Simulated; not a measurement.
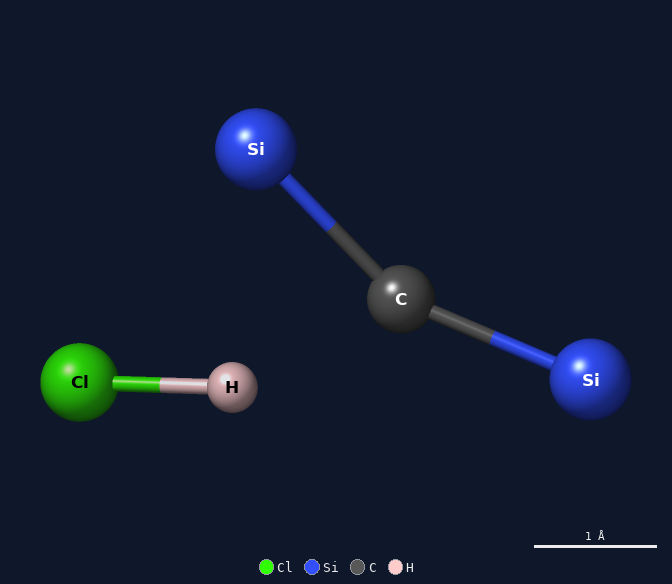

Starting geometry of the run.

Input:

```yaml
crystal:
  periodic: [false, false, false]
  atoms:
    - {symbol: Cl, position_ang: [-1.982732, -2.190873, 0.960677]}
    - {symbol: Si, position_ang: [-1.835366, 0.598414, -0.152531]}
    - {symbol: Si, position_ang: [1.460515, 0.386387, -0.637102]}
    - {symbol: C, position_ang: [-0.182227, 0.091151, -0.245849]}
    - {symbol: H, position_ang: [-0.929136, -1.480645, 0.490029]}
basis:
  gaussian: {orbitals: def2-TZVP}
hamiltonian: {xc: pbe0, dispersion: d4}
relax: {f_tol: 0.005, max_steps: 200}
```

Command:

```sh
dft run in.yaml --threads 2 --pin off --events-out ev --progress --plain --max-ram 4352MiB
```

Result (its end):

```
1028 factors; their error is unknown
mean field -29316.94986157 eV, -1077.3780356702 hartree, gradient 2.0e-5 eV, S^2 0.000000; 1 other end points of the search recorded, 0 dependent functions left out
the calculation of the forces begins
reference -29316.94988830 eV, -1077.3780366526 hartree; 26, 26 occupied and 122, 122 virtual orbitals, 1028 factors
Total energy: -29317.10132598 eV, -1077.3836018847 hartree
Atom 0 at    -1.577078    -2.691840     1.079005 Å, force    -0.000887    -0.001284     0.000776 eV/Å
Atom 1 at    -1.536914     1.353847    -0.502244 Å, force    -0.000767     0.000647    -0.000076 eV/Å
Atom 2 at     1.212106     0.218380    -0.531154 Å, force     0.000945    -0.000024    -0.000109 eV/Å
Atom 3 at    -0.442494     0.099929    -0.199043 Å, force    -0.000241    -0.000330     0.000128 eV/Å
Atom 4 at    -1.124567    -1.575881     0.568661 Å, force     0.000950     0.000990    -0.000720 eV/Å
Dipole moment:     0.257804     0.633465    -0.291090 e Å
```

Run time: the PBE0-D4/def2-TZVP run behind this (5 atoms in its input) needed 41 s on 2 threads of Arm Neoverse V1. The host was shared, and the program was a development build.
